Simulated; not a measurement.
Single-point calculation of Cu

The run: single-point calculation of Cu (R-3m, 2 atoms in the cell). Method and program: DFT, PBE, all-electron LAPW, scalar-relativistic.

The structure was built on a prototype by a generator; it need not be a known phase. It belongs to a series of runs on one base structure; here: shortest bond scaled by 0.58, LAPW.

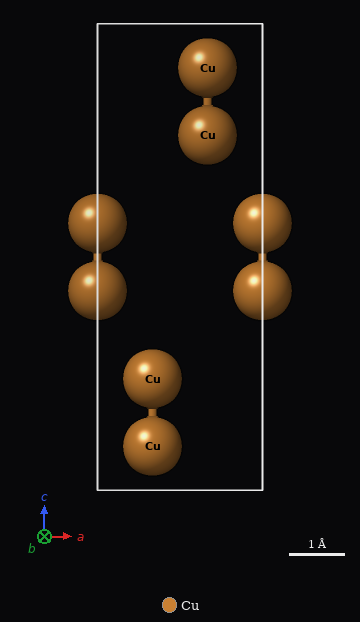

**Figure 1.** The structure (ball-and-stick view of the cell 3 times as large as that of the calculation, set on its symmetry axes, along the b axis). An atom can appear more than once, as a periodic image. Near neighbours in the periodic cell (some may lie outside the picture): Cu has 1 Cu at 1.24 Å.

## Input
```yaml
crystal:
  lattice:
    - [0.0, 2.4627820114, 2.4627820114]
    - [2.4627820114, 0.0, 2.4627820114]
    - [2.4627820114, 2.4627820114, 0.0]
  atoms:
    - { symbol: Cu, position: [-0.2825, -0.0725, -0.0725] }
    - { symbol: Cu, position: [0.2825, 0.0725, 0.0725] }
kpoints:
  mp_grid: { grid: [11, 11, 11] }
scf:
  occupations: { method: fermi_dirac, width: 0.05 }
hamiltonian:
  xc: pbe
  pseudopotentials: { kind: all_electron, lapw: { basis_error: 0.001 } }
output:
  forces: true
  stress: true
  eigenvalues: true
  populations: true
```

Run on 1 thread of Arm Neoverse V1, 112 GiB of memory available, shared host.

Launched with:
```bash
dft run input.yaml --threads 1 --pin off --max-ram 2048MiB --backend cpu --events-out ev --progress --plain --runs-dir out
```

## Log
```
Cu: projections on atomic orbitals take those of the free atom 1s2 2s2 2p6 3s2 3p6 3d10 4s1, of charge +0.00 (hamiltonian.pseudopotentials.projection_atoms)
LAPW: plane waves up to 19.510 Å⁻¹, error target 1.0e-3 eV per atom; small_component_spin mean_spin; Cu in spheres of 0.619 Å, 27 of its electrons in bands, Dirac shells [] (how accurate: hamiltonian.pseudopotentials.lapw.basis_error, Limitations)
Engine: dft, aarch64-unknown-linux-gnu
Pseudopotentials: kind: all_electron
Pseudopotential: Cu, LAPW, valence charge 27, lapw/all_electron/scalar/gaussian/Cu, Koelling and Harmon's equation, gaussian nucleus
Functional definition: PBE
  parameter kappa = 0.804
  parameter beta = 0.06672455060314922
  exchange = pbe_x(kappa = kappa, mu = beta*pi^2/3)
  correlation = pbe_c(beta = beta)
name one with --spill-dir DIR, on a local disk that has 358.4 MiB free on top of a fifth of its size, which is kept free (a 1 TiB disk: 205.15 GiB free)
with nothing else changed it takes a maximum of at least 2.28 GiB, with nothing to spare, and 2.51 GiB leaves up to a tenth: --max-ram 2.51GiB where that set the maximum, else more of the term that did, and with no share typed, where 2.51 GiB is over 0.88 of the host's memory or its container's limit, a share of 0.88 or more that holds the maximum too (--max-ram-frac F), where one does; The budget is ten elevenths of this run's memory maximum, which was set by `override`, `--max-ram`. Only more of that lifts it, as far as the next of its terms, where there is one: `probe`, the memory found free on the host or within its container's limit (plus what this process already holds); `hard-limit-fraction`, `--max-ram-frac`'s share of the host's memory or its container's limit, at most the whole. Or run on fewer --threads (every phase holds memory for each worker), or reduce the deck (k-points, bands, cutoff, basis.xc_grid; a resume cannot: its deck is fixed); --dry-run prints the memory plan (there is none under scf.eigensolver.kind: dense, nor of a phonons: deck that is refused for the q-mesh of its integrals; under relax.cell it leaves out what runs after the relaxation; the manual's page Python interface lists what else it leaves out, under The engine at run.memory_plan())
```

## What the run reported

```csv
quantity,value
outcome,refused by the program
space group (tolerance 0.01 Å),R-3m (166)
```

## What went wrong

The program refused the input: “memory limit exceeded: the `scf loop` phase needs 2.28 GiB against the run's memory maximum of 2.00 GiB; largest carriers: full-potential basis 1.34 GiB, wavefunctions 0.29 GiB, unmodelled-tail allowance 0.28 GiB, full-potential states 0.11 GiB, full-potential band sums 0.10 GiB …”

Cost: the run behind this (2 atoms in its input) lasted 0.78 s of wall time on one thread of Arm Neoverse V1. The machine was shared, and the program was a development build.
